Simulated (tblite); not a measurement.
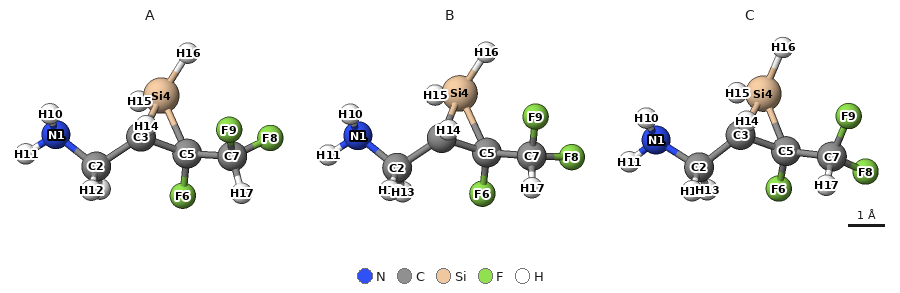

3 geometries from one relaxation of C4H8F3NSi, in shuffled order. Style: ball-and-stick. Shown at a tilt.

Computed with tblite 0.8.0, GFN2-xTB geometry optimisation, gas phase. 

Question: Put them in the order of the run, from the start to the converged end.

Answer: C, B, A. They are steps 0, 36, 110, at +13.3 kcal/mol, +0.53 kcal/mol relative to the last. The atom that moves furthest after the best rigid fit is F8 (0.98 Å). By element the largest moves are F 0.98 Å, H 0.68 Å, Si 0.19 Å, N 0.17 Å, C 0.11 Å. Near-neighbour distances that change, for instance: Si4–C5 1.827 → 1.912 Å, Si4–H15 1.480 → 1.445 Å, C7–F8 1.396 → 1.363 Å, C2–H13 1.125 → 1.092 Å. Among the angles between lasting bonds that change: C5–Si4–H16 123.7° → 113.9°, H15–Si4–H16 114.7° → 123.0°, H10–N1–H11 115.8° → 107.8°. Among other motions, torsion angles change about C5–C7 by about 45°. The energy falls by 13.3 kcal/mol in 110 geometry steps.

The GFN2-xTB geometry optimisation behind this (17 atoms in its input) took 1.4 s of wall time on one thread of Arm Neoverse N1, with a peak memory of 0.18 GiB. The host was shared with other jobs, which can slow a run.
